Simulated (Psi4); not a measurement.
C2H3P: field calculation

C2H3P (1-phosphapropyne), computed with FNO-CISD/pcSseg-1, RHF, in an applied electric field (Psi4 1.11).

The geometry comes from this level: GFN2-xTB.

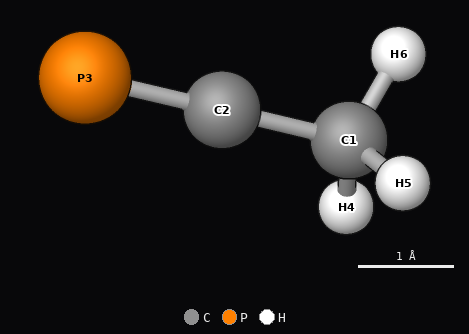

*The structure (ball-and-stick view, seen at a tilt; atoms are numbered from 1 in the order of the input).*

**Summary**

```csv
quantity,value
outcome,converged
total energy,−418.593529 hartree
SCF energy,−418.136476 hartree
MP2 energy,−418.634687 hartree
correlation energy,−0.457053 hartree
basis functions,73
HOMO of the SCF reference,−10.01 eV
LUMO of the SCF reference,2.31 eV
hardware,"1 thread of Intel Xeon (Sapphire Rapids), 16 GiB of memory available, shared host"
wall time,8.7 s
peak memory,0.44 GiB
```

**Input file (c2h3p.dat)**
```
memory 1.6 GB

molecule m {
  0 1
  C     -0.307070     0.378420    -0.252970
  C      0.501330    -0.611540     0.412090
  P      1.366720    -1.683000     1.126570
  H     -1.115860    -0.102770    -0.806950
  H      0.299170     0.955060    -0.954190
  H     -0.744280     1.063820     0.475440
  units angstrom
  symmetry c1
  no_reorient
  no_com
}

set {
  basis pcSseg-1
  reference rhf
  occ_tolerance 3e-05
  perturb_h true
  perturb_with dipole
  perturb_dipole [0.0, -0.005, 0.0]
}

e_tot, wfn = energy("fno-cisd", return_wfn=True)
print_variables()
```

Run as:
```bash
psi4 c2h3p.dat c2h3p.out -n 1
```

**Log**
```
Psi4 1.11 release

   => Loading Basis Set <=

    Name: PCSSEG-1
    Role: ORBITAL
    Keyword: BASIS

         ---------------------------------------------------------
                                   SCF
                              RHF Reference
                        1 Threads,   1525 MiB Core
         ---------------------------------------------------------

  ==> Geometry <==

    Molecular point group: c1
    Full point group: C1

    Geometry (in Angstrom), charge = 0, multiplicity = 1:

       Center              X                  Y                   Z               Mass
    ------------   -----------------  -----------------  -----------------  -----------------
         C           -0.307070000000     0.378420000000    -0.252970000000    12.000000000000
         C            0.501330000000    -0.611540000000     0.412090000000    12.000000000000
         P            1.366720000000    -1.683000000000     1.126570000000    30.973761998420
         H           -1.115860000000    -0.102770000000    -0.806950000000     1.007825032230
         H            0.299170000000     0.955060000000    -0.954190000000     1.007825032230
         H           -0.744280000000     1.063820000000     0.475440000000     1.007825032230

  Running in c1 symmetry.

  Rotational constants: A =      5.32052  B =      0.08335  C =      0.08335 [cm^-1]
  Rotational constants: A = 159505.17406  B =   2498.77722  C =   2498.76851 [MHz]
  Nuclear repulsion =   81.005517340287938

  Charge       = 0
  Multiplicity = 1
  Electrons    = 30
  Nalpha       = 15
  Nbeta        = 15

  ==> Algorithm <==

  SCF Algorithm Type is PK.
  DIIS enabled.
  MOM disabled.
  Fractional occupation disabled.
  Guess Type is SAD.
  Energy threshold   = 1.00e-08
  Density threshold  = 1.00e-08
  Integral threshold = 1.00e-12

  ==> Primary Basis <==

  Basis Set: PCSSEG-1
    Blend: PCSSEG-1
    Number of shells: 33
    Number of basis functions: 73
    Number of Cartesian functions: 76
    Spherical Harmonics?: true
    Max angular momentum: 2

  ==> Integral Setup <==

  Using in-core PK algorithm.
   Calculation information:
      Number of atoms:                   6
      Number of AO shells:              33
      Number of primitives:             68
      Number of atomic orbitals:        76
      Number of basis functions:        73

      Integral cutoff                 1.00e-12
      Number of threads:                 1

  Performing in-core PK
  Using 7298102 doubles for integral storage.
  We computed 143925 shell quartets total.
  Whereas there are 157641 unique shell quartets.

  ==> DiskJK: Disk-Based J/K Matrices <==

    J tasked:                  Yes
    K tasked:                  Yes
    wK tasked:                  No
    Memory [MiB]:             1144
    Schwarz Cutoff:          1E-12

  Perturbing V by -0.005000 mu(y).
  Minimum eigenvalue in the overlap matrix is 2.6981011036E-03.
  Reciprocal condition number of the overlap matrix is 5.1523229604E-04.
    Using symmetric orthogonalization.

  ==> Pre-Iterations <==

  SCF Guess: Superposition of Atomic Densities via on-the-fly atomic UHF (no occupation information).

   -------------------------
    Irrep   Nso     Nmo
   -------------------------
     A         73      73
   -------------------------
    Total      73      73
   -------------------------

  ==> Iterations <==

                        Total Energy        Delta E     RMS |[F,P]|

   @RHF iter SAD:  -417.38165474351126   -4.17382e+02   0.00000e+00
   @RHF iter   1:  -418.06224037973936   -6.80586e-01   4.89525e-03 DIIS/ADIIS
   @RHF iter   2:  -418.10926694808131   -4.70266e-02   2.96878e-03 DIIS/ADIIS
   @RHF iter   3:  -418.13274843999039   -2.34815e-02   9.91965e-04 DIIS/ADIIS
   @RHF iter   4:  -418.13614868874868   -3.40025e-03   2.76169e-04 DIIS/ADIIS
   @RHF iter   5:  -418.13646342883413   -3.14740e-04   5.02677e-05 DIIS
   @RHF iter   6:  -418.13647447328134   -1.10444e-05   1.62359e-05 DIIS
   @RHF iter   7:  -418.13647562399012   -1.15071e-06   2.94801e-06 DIIS
   @RHF iter   8:  -418.13647569774406   -7.37539e-08   1.12897e-06 DIIS
   @RHF iter   9:  -418.13647570513643   -7.39237e-09   2.21748e-07 DIIS
   @RHF iter  10:  -418.13647570552229   -3.85853e-10   4.28741e-08 DIIS
   @RHF iter  11:  -418.13647570553809   -1.58025e-11   1.10728e-08 DIIS
   @RHF iter  12:  -418.13647570554019   -2.10321e-12   5.76421e-09 DIIS
  Energy and wave function converged.

  ==> Post-Iterations <==

    Orbital Energies [Eh]
    ---------------------

    Doubly Occupied:

       1A    -79.953522     2A    -11.287414     3A    -11.251341
       4A     -7.484858     5A     -5.388883     6A     -5.386871
       7A     -5.386869     8A     -1.059999     9A     -0.912894
      10A     -0.664624    11A     -0.602145    12A     -0.601141
      13A     -0.490414    14A     -0.368075    15A     -0.367874

    Virtual:

      16A      0.084940    17A      0.085374    18A      0.160212
      19A      0.223314    20A      0.226013    21A      0.233433
      22A      0.337258    23A      0.398477    24A      0.522364
      25A      0.523588    26A      0.547041    27A      0.624435
      28A      0.626386    29A      0.689798    30A      0.689870
      31A      0.790959    32A      0.810907    33A      0.813766
      34A      0.860101    35A      0.860175    36A      0.893491
      37A      0.961151    38A      0.964566    39A      0.964686
      40A      1.054185    41A      1.459429    42A      1.468618
      43A      1.629434    44A      1.629898    45A      1.961251
      46A      1.961533    47A      2.132423    48A      2.132986
      49A      2.180742    50A      2.187656    51A      2.232981
      52A      2.234113    53A      2.692195    54A      2.692618
      55A      2.775930    56A      3.076199    57A      3.076652
      58A      3.152928    59A      3.357044    60A      3.371841
      61A      3.372570    62A      3.550911    63A      3.551538
      64A      3.852190    65A      3.852229    66A      3.949032
      67A      4.092082    68A      4.759855    69A      4.762421
      70A      4.806308    71A     18.785533    72A     18.785554
      73A     18.973830

    Final Occupation by Irrep:
              A
    DOCC [    15 ]
    NA   [    15 ]
    NB   [    15 ]

  @RHF Final Energy:  -418.13647570554019

   => Energetics <=

    Nuclear Repulsion Energy =             81.0055173402879376
    One-Electron Energy =                -735.8701384242641552
    Two-Electron Energy =                 236.7281453784360110
    Total Energy =                       -418.1364757055401924

Computation Completed

Properties will be evaluated at   0.000000,   0.000000,   0.000000 [a0]

Properties computed using the SCF density matrix

 Multipole Moments:

 ------------------------------------------------------------------------------------
     Multipole            Electronic (a.u.)      Nuclear  (a.u.)        Total (a.u.)
 ------------------------------------------------------------------------------------

 L = 1.  Multiply by 2.5417464519 to convert [e a0] to [Debye]
 Dipole X            :        -38.4244940           37.9936807           -0.4308132
 Dipole Y            :         47.3941307          -46.7284106            0.6657201
 Dipole Z            :        -31.6624106           31.3081699           -0.3542407
 Magnitude           :                                                    0.8684871

 ------------------------------------------------------------------------------------

	total time  =          1 seconds =       0.02 minutes
 MINTS: Wrapper to libmints.

   Calculation information:
      Number of threads:                 1
      Number of atoms:                   6
      Number of AO shells:              33
      Number of SO shells:              33
      Number of primitives:             68
      Number of atomic orbitals:        76
      Number of basis functions:        73

      Number of irreps:                  1
      Integral cutoff                 1.00e-12
      Number of functions per irrep: [  73 ]

 OEINTS: Overlap, kinetic, potential, dipole, and quadrupole integrals
         stored in file 35.

      Computing two-electron integrals...done
      Computed 3200152 non-zero two-electron integrals.
        Stored in file 33.

        *******************************************************
        *                                                     *
        *               Frozen Natural Orbitals               *
        *                                                     *
        *******************************************************

        ==> Transform (OV|OV) integrals <==

	Presorting SO-basis two-electron integrals.
	Sorting File: SO Ints (nn|nn) nbuckets = 1
	Constructing frozen core operators
	Starting first half-transformation.
	Sorting half-transformed integrals.
	First half integral transformation complete.
	Starting second half-transformation.
	Two-electron integral transformation complete.

        ==> Build MP2 amplitudes, OPDM, and NOs <==

        OS MP2 correlation energy:            -0.373285383747
        SS MP2 correlation energy:            -0.124925564909
        MP2 correlation energy:               -0.498210948657
      * MP2 total energy:                   -418.634686654197

        Cutoff for significant NO occupancy: 3.000e-05

        No. virtuals per irrep (original):  [  58 ]
        No. virtuals per irrep (truncated): [  58 ]

        Retaining 58 of 58 virtual orbitals.

	total time  =          0 seconds =       0.00 minutes

        ==> Transform all two-electron integrals <==

	Presorting SO-basis two-electron integrals.
	Sorting File: SO Ints (nn|nn) nbuckets = 1
	Constructing frozen core operators
	Starting first half-transformation.
	Sorting half-transformed integrals.
	First half integral transformation complete.
	Starting second half-transformation.
	Two-electron integral transformation complete.

	total time  =          1 seconds =       0.02 minutes

        **********************************************************
        *                                                        *
        *                   CCSD Integral Sort                   *
        *                                                        *
        **********************************************************

        CC integral sort will use                    134.01 mb

        Number of (ab|cd) temporary files:                2
        Number of (ab|ci) temporary files:                3
        Starting temporary file number:                 270

        Initial sort........done.

        Sort (IJ|KL)........done.
        Sort (IJ|KA) 1/2....done.
        Sort (IJ|KA) 2/2....done.
        Sort (IA|JB)........done.
        Sort (IJ|AB)........done.
        Sort (IA|BC) 1/3....done.
        Sort (IA|BC) 2/3....done.
        Sort (IA|BC) 3/3....done.
        Sort (AB|CD) 1/2....done.
        Sort (AB|CD) 2/2....done.

	total time  =          1 seconds =       0.02 minutes

        *******************************************************
        *                                                     *
        *                        CISD                         *
        *      Singles Doubles Configuration Interaction      *
        *                                                     *
        *                                                     *
        *******************************************************

  ==> Input parameters <==

        Freeze core orbitals?                  no
        Use frozen natural orbitals?          yes
        r_convergence:                  1.000e-07
        e_convergence:                  1.000e-06
        Number of DIIS vectors:                 8
        Number of frozen core orbitals:         0
        Number of active occupied orbitals:    15
        Number of active virtual orbitals:     58
        Number of frozen virtual orbitals:      0

  ==> Memory <==

        available memory =                           1525.88 mb
        minimum memory requirements for QCISD =        17.40 mb
        (T) algorithm:                                 13.18 mb (low-memory)
        memory requirements for QCISD(T) =             13.18 mb

  ==> Define tiling <==

        v(ab,cd) diagrams will be evaluated in   1 blocks.
        v(ab,ci) diagrams will be evaluated in   1 blocks over ov2.
        v(ab,ci) diagrams will be evaluated in   1 blocks over ov.

  Allocate cpu memory (    39.74 mb).....done.
  Initialize cpu memory..................done.

  Begin CISD iterations

   Iter  DIIS          Energy       d(Energy)          |d(T)|     time
      0   0 1   -0.4982109487   -0.4982109487    0.3683015222        0
      1   1 1   -0.4337127648    0.0644981838    0.0897054035        0
      2   2 1   -0.4559543819   -0.0222416170    0.0197220813        1
      3   3 1   -0.4569777909   -0.0010234091    0.0040442618        0
      4   4 1   -0.4570429272   -0.0000651363    0.0015935411        0
      5   5 1   -0.4570523611   -0.0000094339    0.0004983609        0
      6   6 1   -0.4570531287   -0.0000007676    0.0001120318        1
      7   7 1   -0.4570531734   -0.0000000448    0.0000239285        0
      8   8 1   -0.4570531755   -0.0000000021    0.0000051096        0
      9   8 2   -0.4570531756   -0.0000000001    0.0000012047        1
     10   8 3   -0.4570531756   -0.0000000000    0.0000002403        0
     11   8 4   -0.4570531756   -0.0000000000    0.0000000565        0

  CISD iterations converged!

  CISD variational energy:      -0.457053175624
  CISD transition energy:       -0.457053176757

        OS MP2 FNO correction:                  -0.000000000000
        SS MP2 FNO correction:                  -0.000000000000
        MP2 FNO correction:                     -0.000000000000

        OS SCS-MP2 correlation energy:          -0.447942460497
        SS SCS-MP2 correlation energy:          -0.041641854970
        SCS-MP2 correlation energy:             -0.489584315467
      * SCS-MP2 total energy:                 -418.626060021007

        OS MP2 correlation energy:              -0.373285383747
        SS MP2 correlation energy:              -0.124925564909
        MP2 correlation energy:                 -0.498210948657
      * MP2 total energy:                     -418.634686654197

        OS CISD correlation energy:             -0.355957810766
        SS CISD correlation energy:             -0.101095365991
        CISD correlation energy:                -0.457053175624
      * CISD total energy:                    -418.593528881165

  Total time for CISD iterations:       2.10 s (user)
                                        0.71 s (system)
                                           3 s (total)

  Time per iteration:                   0.19 s (user)
                                        0.06 s (system)
                                        0.27 s (total)

	total time  =          3 seconds =       0.05 minutes

  Variable Map:
  ----------------------------------------------------------------------------
  "CISD CORRELATION ENERGY"               =>      -0.457053175624
  "CISD OPPOSITE-SPIN CORRELATION ENERGY" =>      -0.355957810766
  "CISD SAME-SPIN CORRELATION ENERGY"     =>      -0.101095365991
  "CISD TOTAL ENERGY"                     =>    -418.593528881165
  "CURRENT CORRELATION ENERGY"            =>      -0.457053175624
  "CURRENT ENERGY"                        =>    -418.593528881165
  "CURRENT REFERENCE ENERGY"              =>    -418.136475705540
  "DD SOLVATION ENERGY"                   =>       0.000000000000
  "HF KINETIC ENERGY"                     =>     417.888855629975
  "HF POTENTIAL ENERGY"                   =>    -836.025331335515
  "HF TOTAL ENERGY"                       =>    -418.136475705540
  "HF VIRIAL RATIO"                       =>       2.000592550082
  "MP2 CORRELATION ENERGY"                =>      -0.498210948657
  "MP2 DOUBLES ENERGY"                    =>      -0.498210948657
  "MP2 OPPOSITE-SPIN CORRELATION ENERGY"  =>      -0.373285383747
  "MP2 SAME-SPIN CORRELATION ENERGY"      =>      -0.124925564909
  "MP2 SINGLES ENERGY"                    =>       0.000000000000
  "MP2 TOTAL ENERGY"                      =>    -418.634686654197
  "NUCLEAR REPULSION ENERGY"              =>      81.005517340288
  "ONE-ELECTRON ENERGY"                   =>    -735.870138424264
  "PCM POLARIZATION ENERGY"               =>       0.000000000000
  "PE ENERGY"                             =>       0.000000000000
  "SCF ITERATION ENERGY"                  =>    -418.136475705540
  "SCF ITERATIONS"                        =>      12.000000000000
  "SCF TOTAL ENERGY"                      =>    -418.136475705540
  "TWO-ELECTRON ENERGY"                   =>     236.728145378436

  Array Variable Map:
  ----------------------------------------------------------------------------
  "CURRENT DIPOLE"                        =>      -0.430813206183 ... -0.354240724581 1 by 3
  "SCF DIPOLE"                            =>      -0.430813206183 ... -0.354240724581 1 by 3
  "SCF TOTAL ENERGIES"                    =>    -417.381654743511 ... -418.136475705540 1 by 13

    Psi4 run time: 0:00:07.34
```

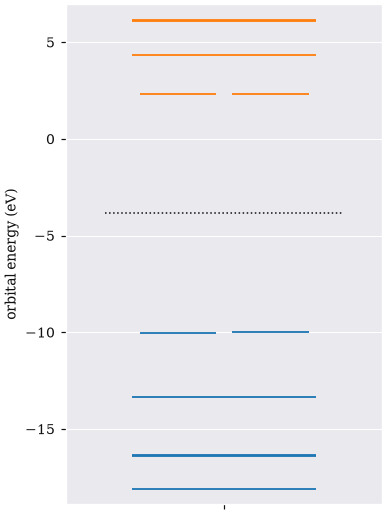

*Orbital energies near the frontier (SCF reference); the dotted line parts filled from empty levels, and levels within 0.02 eV of each other stand side by side.*

Highest filled −10.01 eV, lowest empty 2.31 eV, 12.32 eV apart.
